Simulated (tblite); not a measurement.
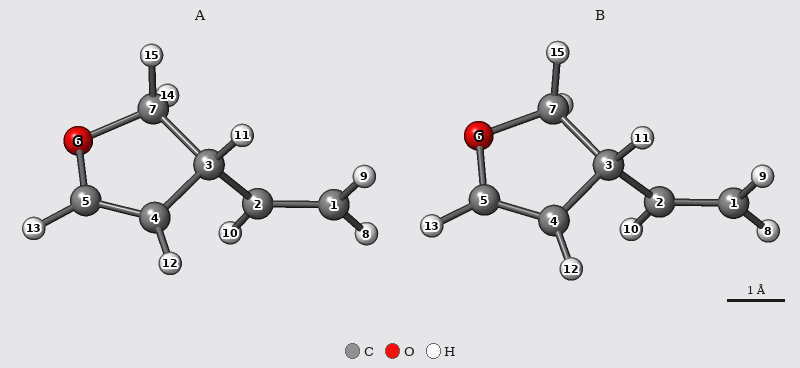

Two geometries of C6H8O, drawn at one scale. One is the start of a relaxation, the other its converged end. Style: ball-and-stick. Shown from a free direction.

The calculation used GFN2-xTB geometry optimisation, gas phase (tblite 0.8.0). 

**Which of the two is the end point?**

Structure B is the relaxed one. H14 moves most after the best rigid fit: 0.21 Å. By element the largest moves are H 0.21 Å, O 0.20 Å, C 0.06 Å. Among the contacts that change: C1–C2 1.356 → 1.319 Å, C3–C4 1.487 → 1.511 Å, O6–C7 1.453 → 1.428 Å, C5–O6 1.378 → 1.358 Å. Among the angles between lasting bonds that change: C5–O6–C7 103.5° → 107.5°, C2–C3–H11 111.9° → 109.2°, C3–C2–H10 117.6° → 115.0°. The energy falls by 11.9 kJ/mol in 50 geometry steps.

The GFN2-xTB geometry optimisation behind this (15 atoms in its input) needed 0.25 s on one thread of Arm Neoverse V1, with a peak memory of 0.18 GiB. The host was shared, so the time is rough.
